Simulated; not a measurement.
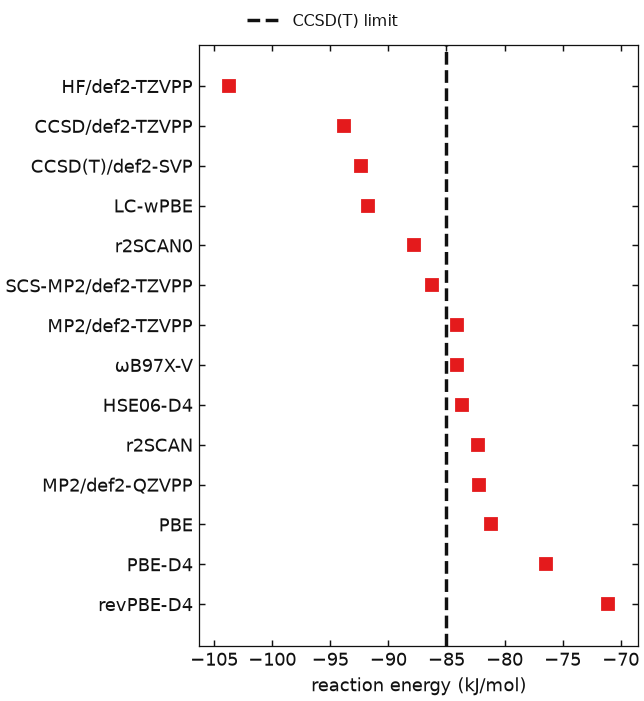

Electronic reaction energy of C₂H₄BClO (OB1CC1Cl) + H₂ ([H][H]) → C₂H₅BO (OB1CC1) + HCl (Cl) (SMILES in brackets) at several levels (functionals in def2-TZVPP unless a basis is named), isolated molecules at PBE0-D4 triple-zeta geometries, minima by their frequencies, no zero-point or thermal terms. The line is frozen-core CCSD(T) at the basis limit (MP2 extrapolated from triple and quadruple zeta, plus CCSD(T) less MP2 in a smaller set). No dispersion term is added to LC-wPBE, r2SCAN0, r2SCAN and PBE. The distance of CCSD/def2-TZVPP, CCSD(T)/def2-SVP, SCS-MP2/def2-TZVPP, MP2/def2-TZVPP and MP2/def2-QZVPP to the limit includes basis error.

What range do the values span, the line included?

From −103.7 kJ/mol (HF/def2-TZVPP) to −71.1 kJ/mol (revPBE-D4).

Give the values.

```
             level  kJ/mol  less CCSD(T) limit
     HF/def2-TZVPP  −103.7               −18.6
   CCSD/def2-TZVPP   −93.9                −8.8
  CCSD(T)/def2-SVP   −92.4                −7.3
           LC-wPBE   −91.8                −6.7
           r2SCAN0   −87.8                −2.7
SCS-MP2/def2-TZVPP   −86.3                −1.2
    MP2/def2-TZVPP   −84.1                 0.9
           ωB97X-V   −84.1                 1.0
          HSE06-D4   −83.6                 1.4
            r2SCAN   −82.3                 2.8
    MP2/def2-QZVPP   −82.2                 2.9
               PBE   −81.1                 3.9
            PBE-D4   −76.4                 8.6
         revPBE-D4   −71.1                14.0
     CCSD(T) limit   −85.1                 0.0
```
